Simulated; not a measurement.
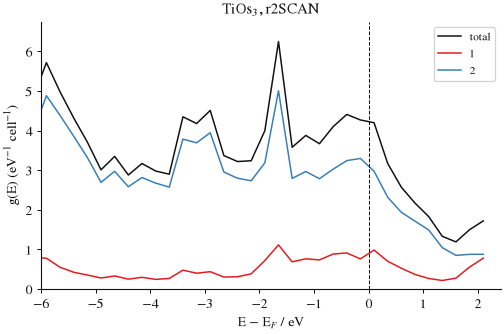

Density of states. Energies are counted from the Fermi level. The partial curves are projected on Löwdin-orthogonalised atomic shells.

Calculation on TiOs3, space group Pm-3m, 4 atoms in the cell, a structure borrowed from another compound; a = 3.76 Å, b = 3.76 Å, c = 3.76 Å, α = 90.00°, β = 90.00°, γ = 90.00°.

DFT with r2SCAN, PAW plane waves, no spin polarisation, 9×9×9 k mesh, 500 eV cutoff, Fermi-Dirac smearing of 0.1 eV.

> Assign each number in the legend. The candidates: Os, Ti.

1 is Ti; 2 is Os.

> What is the density of states at the Fermi level?

It is a metal. The density of states at the Fermi level is about 4.2 per eV and cell (mean within 0.25 eV), or 1.1 per atom.

The structure was built from a prototype or by substitution, so it need not be a known phase. The cell is at 33 GPa in this functional. Spin-orbit coupling is left out, which matters for Os.

Cost: the run behind this (4 atoms in its input) took 31 s (wall time) on one thread (processor not recorded). The program was a development build.
